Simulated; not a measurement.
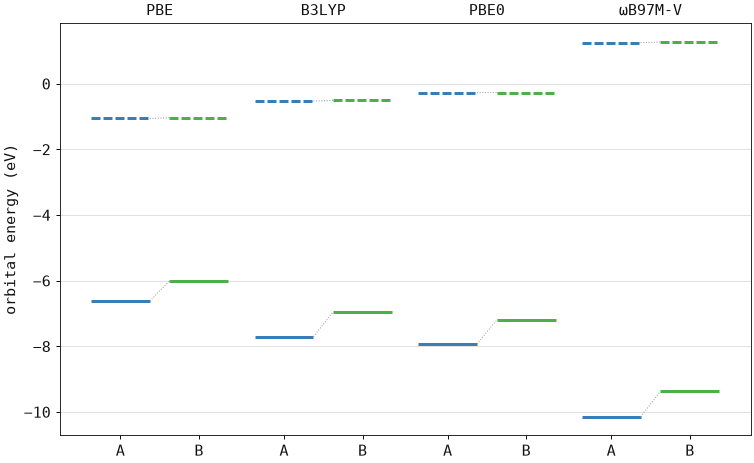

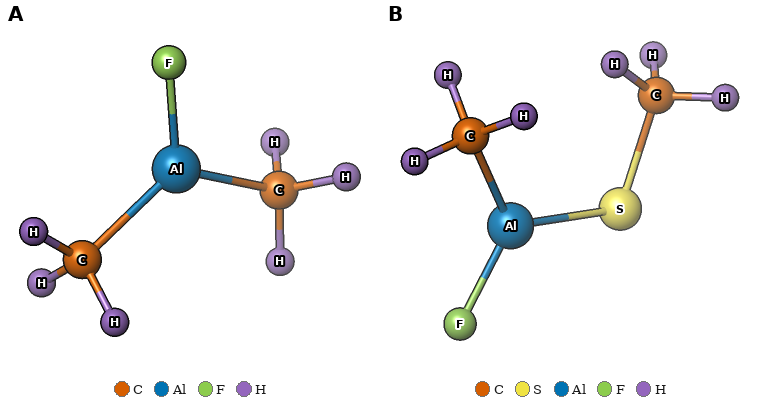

One change: A, C₂H₆AlF (SMILES [CH3][Al]([CH3])[F]), becomes B, C₂H₆AlFS (SMILES C[S][Al]([CH3])[F]). CH₃ on Al is replaced by CH₃S (bound through S). HOMO (solid) and LUMO (dashed) computed in def2-TZVPP at PBE0-D4/def2-TZVP geometries, both minima by their frequencies, gas phase. Empty levels above zero depend strongly on the basis.

What does the change do to HOMO and LUMO?

PBE: the HOMO rises by 0.61 eV, the LUMO rises by 0.02 eV, and the separation goes from 5.56 to 4.97 eV. B3LYP: the HOMO rises by 0.75 eV, the LUMO rises by 0.02 eV, and the separation goes from 7.17 to 6.45 eV. PBE0: the HOMO rises by 0.72 eV, the LUMO hardly moves, and the separation goes from 7.65 to 6.93 eV. ωB97M-V: the HOMO rises by 0.77 eV, the LUMO rises by 0.02 eV, and the separation goes from 11.40 to 10.65 eV.

Do the functionals agree on the effect?

They agree on the direction for both levels; the HOMO shift lies between 0.61 and 0.77 eV and the LUMO shift between 0.00 and 0.02 eV, while the separations themselves differ by up to 5.8 eV between functionals.

Known limits of this run: one conformer of each flexible molecule.
